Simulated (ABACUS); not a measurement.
# Ba2Tl5V3O12: band-structure run (part 1 of 3)

System: Ba2Tl5V3O12 (C2, 22 atoms in the cell).
Method: Kohn-Sham DFT of a periodic cell, LDA, PseudoDojo NC SR 0.4.1 LDA standard, spin-polarised (ABACUS 3.10.1).

The structure was built on a prototype by a generator; it need not be a known phase. It belongs to a series of runs on one base structure; here: bands on the converged density.

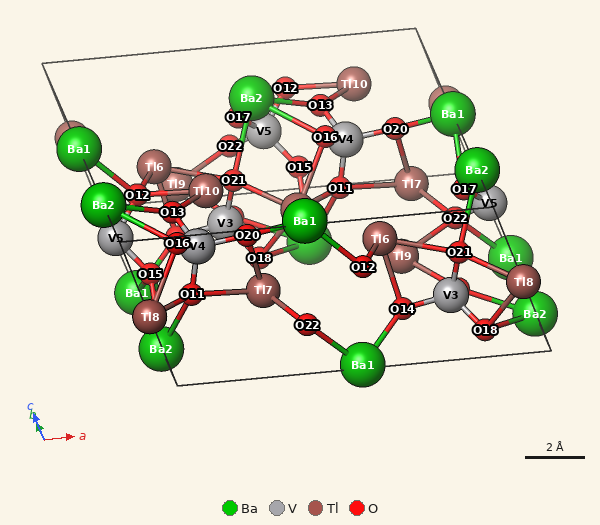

*The structure (ball-and-stick view of the cell 2 times as large as that of the calculation, set on its symmetry axes, seen at an oblique angle; atoms are numbered from 1 in the order of the input). An atom can appear more than once, as a periodic image.*

### The input
```
INPUT_PARAMETERS
suffix              Ba2Tl5V3O12
calculation         nscf
basis_type          pw
pseudo_dir          ./
symmetry            -1
dft_functional      pz
ecutwfc             84.0
pseudo_rcut         7
nspin               2
nbands              127
ks_solver           dav
smearing_method     fd
smearing_sigma      0.00367493
scf_thr             1e-08
scf_nmax            100
mixing_type         broyden
mixing_beta         0.4
init_chg            file
pw_diag_thr         1e-07
out_band            1
kpar                8
```

### File STRU
```
ATOMIC_SPECIES
Ba 137.3270 Ba.upf
V 50.9415 V.upf
Tl 204.3800 Tl.upf
O 15.9990 O.upf

LATTICE_CONSTANT
1.8897261246

LATTICE_VECTORS
6.4899100000 -6.6769200000 -0.0476500000
6.4899100000 6.6769200000 -0.0476500000
-1.9673900000 0.0000000000 5.7522000000

ATOMIC_POSITIONS
Direct

Ba
0.0
2
0.4791700000 0.5208300000 0.0000000000 1 1 1 mag 0
0.7926400000 0.2073600000 0.0000000000 1 1 1 mag 0

V
0.0
3
0.6569400000 0.9460500000 0.2573500000 1 1 1 mag 2
0.0539500000 0.3430600000 0.7426500000 1 1 1 mag 2
0.5744200000 0.4255800000 0.5000000000 1 1 1 mag 2

Tl
0.0
5
0.4983500000 0.8562900000 0.6372600000 1 1 1 mag 0
0.1437100000 0.5016500000 0.3627400000 1 1 1 mag 0
0.0150800000 0.9849200000 0.5000000000 1 1 1 mag 0
0.3096400000 0.1267700000 0.2189200000 1 1 1 mag 0
0.8732300000 0.6903600000 0.7810800000 1 1 1 mag 0

O
0.0
12
0.0039000000 0.2632500000 0.4427500000 1 1 1 mag 0
0.5971900000 0.6067600000 0.6770600000 1 1 1 mag 0
0.9133300000 0.4282000000 0.8463500000 1 1 1 mag 0
0.5253600000 0.7994300000 0.2059400000 1 1 1 mag 0
0.6876600000 0.4162800000 0.3135600000 1 1 1 mag 0
0.0925100000 0.2031600000 0.8860100000 1 1 1 mag 0
0.5837200000 0.3123400000 0.6864400000 1 1 1 mag 0
0.7968400000 0.9074900000 0.1139900000 1 1 1 mag 0
0.5718000000 0.0866700000 0.1536500000 1 1 1 mag 0
0.2005700000 0.4746400000 0.7940600000 1 1 1 mag 0
0.7367500000 0.9961000000 0.5572500000 1 1 1 mag 0
0.3932400000 0.4028100000 0.3229400000 1 1 1 mag 0
```

### File KPT
```
K_POINTS
14
Line
0.00000000 0.00000000 0.00000000 6 // G
-0.48620464 -0.48620464 -0.42686234 6 // Y
-0.25744653 -0.25744653 -0.57510349 6 // F
-0.71496275 -0.71496275 0.72137881 6 // H
0.00000000 0.00000000 0.50000000 6 // Z
-0.50000000 0.50000000 0.50000000 6 // I
-0.74255347 0.25744653 0.57510349 1 // F1
-0.28503725 0.71496275 -0.72137881 6 // H1
-0.51379536 0.48620464 -0.57313766 6 // Y1
-0.50000000 0.50000000 0.00000000 6 // X
0.00000000 0.00000000 0.00000000 6 // G
-0.50000000 0.00000000 -0.50000000 1 // N
-0.50000000 0.00000000 0.00000000 6 // M
0.00000000 0.00000000 0.00000000 1 // G
```

Launch command:
```bash
OMP_NUM_THREADS=1 mpirun -np 8 abacus > log
```

### The program's output
```
ABACUS v3.10.1

               Atomic-orbital Based Ab-initio Computation at UStc

 ------------------------------------------------------------------------------------

 READING GENERAL INFORMATION
                           global_out_dir = OUT.Ba2Tl5V3O12/
                           global_in_card = INPUT
                               pseudo_dir = ./
                              orbital_dir =
                                    DSIZE = 8
                                    GSIZE = 1

 READING UNITCELL INFORMATION
                                    ntype = 4
                  lattice constant (Bohr) = 1.88973
              lattice constant (Angstrom) = 1

 READING ATOM TYPE 1
                               atom label = Ba
                      L=0, number of zeta = 1
                      L=1, number of zeta = 1
                      L=2, number of zeta = 1
             number of atom for this type = 2
               magnetization of element 1 = 0

 READING ATOM TYPE 2
                               atom label = V
                      L=0, number of zeta = 1
                      L=1, number of zeta = 1
                      L=2, number of zeta = 1
             number of atom for this type = 3
               magnetization of element 2 = 2

 READING ATOM TYPE 3
                               atom label = Tl
                      L=0, number of zeta = 1
                      L=1, number of zeta = 1
                      L=2, number of zeta = 1
             number of atom for this type = 5
               magnetization of element 3 = 0

 READING ATOM TYPE 4
                               atom label = O
                      L=0, number of zeta = 1
                      L=1, number of zeta = 1
                      L=2, number of zeta = 1
             number of atom for this type = 12
               magnetization of element 4 = 0

                        TOTAL ATOM NUMBER = 22
DIRECT COORDINATES
    atom                   x                   y                   z     mag                  vx                  vy                  vz
taud_Ba1            0.4791700000        0.5208300000        0.0000000000  0.0000        0.0000000000        0.0000000000        0.0000000000
taud_Ba2            0.7926400000        0.2073600000        0.0000000000  0.0000        0.0000000000        0.0000000000        0.0000000000
taud_V1            0.6569400000        0.9460500000        0.2573500000  2.0000        0.0000000000        0.0000000000        0.0000000000
taud_V2            0.0539500000        0.3430600000        0.7426500000  2.0000        0.0000000000        0.0000000000        0.0000000000
taud_V3            0.5744200000        0.4255800000        0.5000000000  2.0000        0.0000000000        0.0000000000        0.0000000000
taud_Tl1            0.4983500000        0.8562900000        0.6372600000  0.0000        0.0000000000        0.0000000000        0.0000000000
taud_Tl2            0.1437100000        0.5016500000        0.3627400000  0.0000        0.0000000000        0.0000000000        0.0000000000
taud_Tl3            0.0150800000        0.9849200000        0.5000000000  0.0000        0.0000000000        0.0000000000        0.0000000000
taud_Tl4            0.3096400000        0.1267700000        0.2189200000  0.0000        0.0000000000        0.0000000000        0.0000000000
taud_Tl5            0.8732300000        0.6903600000        0.7810800000  0.0000        0.0000000000        0.0000000000        0.0000000000
taud_O1            0.0039000000        0.2632500000        0.4427500000  0.0000        0.0000000000        0.0000000000        0.0000000000
taud_O2            0.5971900000        0.6067600000        0.6770600000  0.0000        0.0000000000        0.0000000000        0.0000000000
taud_O3            0.9133300000        0.4282000000        0.8463500000  0.0000        0.0000000000        0.0000000000        0.0000000000
taud_O4            0.5253600000        0.7994300000        0.2059400000  0.0000        0.0000000000        0.0000000000        0.0000000000
taud_O5            0.6876600000        0.4162800000        0.3135600000  0.0000        0.0000000000        0.0000000000        0.0000000000
taud_O6            0.0925100000        0.2031600000        0.8860100000  0.0000        0.0000000000        0.0000000000        0.0000000000
taud_O7            0.5837200000        0.3123400000        0.6864400000  0.0000        0.0000000000        0.0000000000        0.0000000000
taud_O8            0.7968400000        0.9074900000        0.1139900000  0.0000        0.0000000000        0.0000000000        0.0000000000
taud_O9            0.5718000000        0.0866700000        0.1536500000  0.0000        0.0000000000        0.0000000000        0.0000000000
taud_O10           0.2005700000        0.4746400000        0.7940600000  0.0000        0.0000000000        0.0000000000        0.0000000000
taud_O11           0.7367500000        0.9961000000        0.5572500000  0.0000        0.0000000000        0.0000000000        0.0000000000
taud_O12           0.3932400000        0.4028100000        0.3229400000  0.0000        0.0000000000        0.0000000000        0.0000000000

                          Volume (Bohr^3) = 3355.7
                             Volume (A^3) = 497.263

 Lattice vectors: (Cartesian coordinate: in unit of a_0)
             +6.48991            -6.67692            -0.04765
             +6.48991            +6.67692            -0.04765
             -1.96739                  +0             +5.7522
 Reciprocal vectors: (Cartesian coordinate: in unit of 2 pi/a_0)
           +0.0772366          -0.0748848          +0.0264168
           +0.0772366          +0.0748848          +0.0264168
          +0.00127962                  -0           +0.174284
 The esolver type has been set to : ksdft_pw

                PAO radial cut off (Bohr) = 7

 Read in pseudopotential file is Ba.upf
                     pseudopotential type = NC
          exchange-correlation functional = SLAPWNOGXNOGC
                 nonlocal core correction = 1
                        valence electrons = 10
                                     lmax = 2
                           number of zeta = 3
                     number of projectors = 6
                           L of projector = 0
                           L of projector = 0
                           L of projector = 1
                           L of projector = 1
                           L of projector = 2
                           L of projector = 2
 XC functional updated to : pz
          exchange-correlation functional = PZ
                PAO radial cut off (Bohr) = 7

 Read in pseudopotential file is V.upf
                     pseudopotential type = NC
          exchange-correlation functional = SLAPWNOGXNOGC
                 nonlocal core correction = 1
                        valence electrons = 13
                                     lmax = 2
                           number of zeta = 4
                     number of projectors = 6
                           L of projector = 0
                           L of projector = 0
                           L of projector = 1
                           L of projector = 1
                           L of projector = 2
                           L of projector = 2
 XC functional updated to : pz
          exchange-correlation functional = PZ
                PAO radial cut off (Bohr) = 7

 Read in pseudopotential file is Tl.upf
                     pseudopotential type = NC
          exchange-correlation functional = SLAPWNOGXNOGC
                 nonlocal core correction = 1
                        valence electrons = 13
                                     lmax = 2
                           number of zeta = 3
                     number of projectors = 6
                           L of projector = 0
                           L of projector = 0
                           L of projector = 1
                           L of projector = 1
                           L of projector = 2
                           L of projector = 2
 XC functional updated to : pz
          exchange-correlation functional = PZ
                PAO radial cut off (Bohr) = 7

 Read in pseudopotential file is O.upf
                     pseudopotential type = NC
          exchange-correlation functional = SLA PW NOGXNOGC
                 nonlocal core correction = 1
                        valence electrons = 6
                                     lmax = 2
                           number of zeta = 2
                     number of projectors = 5
                           L of projector = 0
                           L of projector = 0
                           L of projector = 1
                           L of projector = 1
                           L of projector = 2
 XC functional updated to : pz
          exchange-correlation functional = PZ
     initial pseudo atomic orbital number = 133
 The readin total magnetization is 6

 SETUP THE ELECTRONS NUMBER
            electron number of element Ba = 10
      total electron number of element Ba = 20
             electron number of element V = 13
       total electron number of element V = 39
            electron number of element Tl = 13
      total electron number of element Tl = 65
             electron number of element O = 6
       total electron number of element O = 72
            AUTOSET number of electrons:  = 196
                           occupied bands = 98
                                   NBANDS = 127
                                   NLOCAL = 198

%%%%%%%%%%%%%%%%%%%%%%%%%%%%%%%%%%%%%%%%%%%%%%%%%%%%%%%%%%%%%%%%%%%%%%%%%%%%%%%%%%%%%%%%%%%%%%%%%%%%%%%%%%
 Warning: the number of valence electrons in pseudopotential > 2 for Ba: [Xe] 6s2
 Warning: the number of valence electrons in pseudopotential > 5 for V: [Ar] 3d3 4s2
 Warning: the number of valence electrons in pseudopotential > 3 for Tl: [Xe] 4f14 5d10 6s2 6p1
 Pseudopotentials with additional electrons can yield (more) accurate outcomes, but may be less efficient.
 If you're confident that your chosen pseudopotential is appropriate, you can safely ignore this warning.
%%%%%%%%%%%%%%%%%%%%%%%%%%%%%%%%%%%%%%%%%%%%%%%%%%%%%%%%%%%%%%%%%%%%%%%%%%%%%%%%%%%%%%%%%%%%%%%%%%%%%%%%%%

 SETUP THE PLANE WAVE BASIS
 energy cutoff for charge/potential (unit:Ry) = 336
            fft grid for charge/potential = [ 108, 108, 72 ]
                        fft grid division = [ 1, 1, 1 ]
        big fft grid for charge/potential = [ 108, 108, 72 ]
                                     nbxx = 839808
                                     nrxx = 839808

 SETUP PLANE WAVES FOR CHARGE/POTENTIAL
                    number of plane waves = 349097
                         number of sticks = 8287

 PARALLEL PW FOR CHARGE/POTENTIAL
     PROC   COLUMNS(POT)             PW
        1           8287         349097
 --------------- sum -------------------
        1           8287         349097
                            number of |g| = 88181
                                  max |g| = 30.393
                                  min |g| = 0

----------- Double Check Mixing Parameters Begin ------------
mixing_type: broyden
mixing_beta: 0.4
mixing_gg0: 1
mixing_gg0_min: 0.1
mixing_beta_mag: 1.6
mixing_gg0_mag: 0
mixing_ndim: 8
----------- Double Check Mixing Parameters End ------------

 SETUP K-POINTS
                                    nspin = 2
                                   nkstot = 69
K-POINTS DIRECT COORDINATES
 KPOINTS    DIRECT_X    DIRECT_Y    DIRECT_Z  WEIGHT
       1  0.00000000  0.00000000  0.00000000  1.0000
       2 -0.08103411 -0.08103411 -0.07114372  1.0000
       3 -0.16206821 -0.16206821 -0.14228745  1.0000
       4 -0.24310232 -0.24310232 -0.21343117  1.0000
       5 -0.32413643 -0.32413643 -0.28457489  1.0000
       6 -0.40517053 -0.40517053 -0.35571862  1.0000
       7 -0.48620464 -0.48620464 -0.42686234  1.0000
       8 -0.44807829 -0.44807829 -0.45156920  1.0000
       9 -0.40995194 -0.40995194 -0.47627606  1.0000
      10 -0.37182559 -0.37182559 -0.50098292  1.0000
      11 -0.33369923 -0.33369923 -0.52568977  1.0000
      12 -0.29557288 -0.29557288 -0.55039663  1.0000
      13 -0.25744653 -0.25744653 -0.57510349  1.0000
      14 -0.33369923 -0.33369923 -0.35902311  1.0000
      15 -0.40995194 -0.40995194 -0.14294272  1.0000
      16 -0.48620464 -0.48620464  0.07313766  1.0000
      17 -0.56245734 -0.56245734  0.28921804  1.0000
      18 -0.63871005 -0.63871005  0.50529843  1.0000
      19 -0.71496275 -0.71496275  0.72137881  1.0000
      20 -0.59580229 -0.59580229  0.68448234  1.0000
      21 -0.47664183 -0.47664183  0.64758587  1.0000
      22 -0.35748137 -0.35748137  0.61068941  1.0000
      23 -0.23832092 -0.23832092  0.57379294  1.0000
      24 -0.11916046 -0.11916046  0.53689647  1.0000
      25  0.00000000  0.00000000  0.50000000  1.0000
      26 -0.08333333  0.08333333  0.50000000  1.0000
      27 -0.16666667  0.16666667  0.50000000  1.0000
      28 -0.25000000  0.25000000  0.50000000  1.0000
      29 -0.33333333  0.33333333  0.50000000  1.0000
      30 -0.41666667  0.41666667  0.50000000  1.0000
[... 39 further k points ...]

           k-point number in this process = 9
       minimum distributed K point number = 8
                             nks(nspin=2) = 18
                          nkstot(nspin=2) = 138

[... K-POINTS CARTESIAN COORDINATES: 18 rows ...]

[... K-POINTS DIRECT COORDINATES: 18 rows ...]

 SETUP PLANE WAVES FOR WAVE FUNCTIONS
     energy cutoff for wavefunc (unit:Ry) = 84
              fft grid for wave functions = [ 108, 108, 72 ]
                    number of plane waves = 49883
                         number of sticks = 2259

 PARALLEL PW FOR WAVE FUNCTIONS
     PROC   COLUMNS(POT)             PW
        1           2259          49883
 --------------- sum -------------------
        1           2259          49883

 SETUP NONLOCAL PSEUDOPOTENTIALS IN PLANE WAVE BASIS
 Ba non-local projectors:
 projector 1 L=0
 projector 2 L=0
 projector 3 L=1
 projector 4 L=1
 projector 5 L=2
 projector 6 L=2
 V non-local projectors:
 projector 1 L=0
 projector 2 L=0
 projector 3 L=1
 projector 4 L=1
 projector 5 L=2
 projector 6 L=2
 Tl non-local projectors:
 projector 1 L=0
 projector 2 L=0
 projector 3 L=1
 projector 4 L=1
 projector 5 L=2
 projector 6 L=2
 O non-local projectors:
 projector 1 L=0
 projector 2 L=0
 projector 3 L=1
 projector 4 L=1
 projector 5 L=2
      TOTAL NUMBER OF NONLOCAL PROJECTORS = 336

 Init Non-Local PseudoPotential table :
 Init Non-Local-Pseudopotential done.

                                     npwx = 43652

 Make real space PAO into reciprocal space.
       max mesh points in Pseudopotential = 701
     dq(describe PAO in reciprocal space) = 0.01
                                    max q = 1104

 number of pseudo atomic orbitals for Ba is 3
WARNING: norm of atomic wavefunction # 2 of atomic type Ba is 0.999994, renormalized
WARNING: norm of atomic wavefunction # 3 of atomic type Ba is 0.951606, renormalized
```

Time and hardware: the ABACUS run behind this (22 atoms in its input, one SCF iteration) took 48 min on 8 MPI ranks of AMD EPYC 7571. The host was shared, so the time is rough.
